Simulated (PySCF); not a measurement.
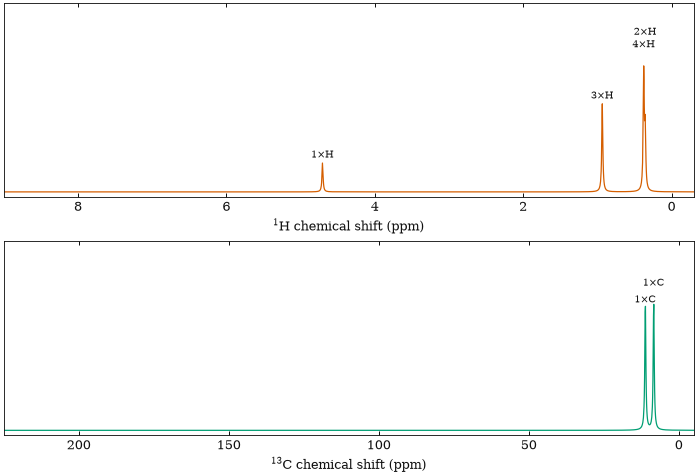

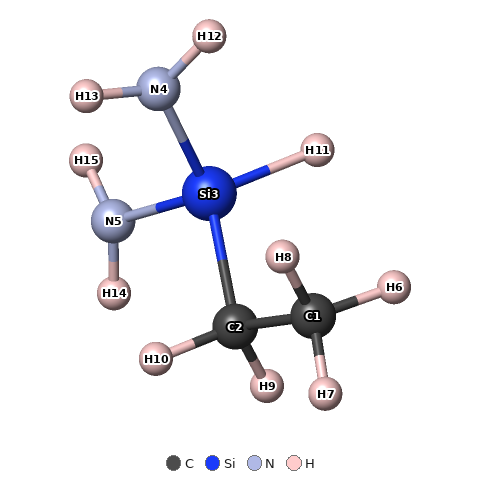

Spectrum and numbered structure of C₂H₁₀N₂Si, SMILES CC[SiH](N)N. GIAO shifts, PBE0/pcSseg-1 (IEF-PCM cyclohexane), PySCF, at a PBE0-D3(BJ)/def2-SVP geometry (no frequency check), against TMS for ¹H and TMS for ¹³C computed at the same level. fully decoupled, line heights follow the number of nuclei, widths are arbitrary (no quadrupolar broadening); values of one conformer, averaged over nuclei that symmetry, rotation about single bonds or inversion at nitrogen exchange, these motions taken as fast; other conformers aren't averaged in. Protons on N, O or S are those of the isolated molecule, without hydrogen bonds to neighbours or exchange.

Which atoms give which ¹H line?

Answer.
| δ (ppm) | nuclei | atoms |
| --- | --- | --- |
| 4.70 | 1 | H11 |
| 0.93 | 3 | H6, H7, H8 |
| 0.37 | 4 | H12, H13, H14, H15 |
| 0.35 | 2 | H9, H10 |

The order of signals that lie close, as those under 0.08 ppm apart, is within the error of the method.

Which atoms give which ¹³C line?

Answer.
```tsv
δ (ppm)	nuclei	atoms
11.1	1	C2
8.4	1	C1
```

The PBE0/pcSseg-1 NMR shielding run behind this (15 atoms in its input) needed 34 s of wall time on one thread (processor not recorded).
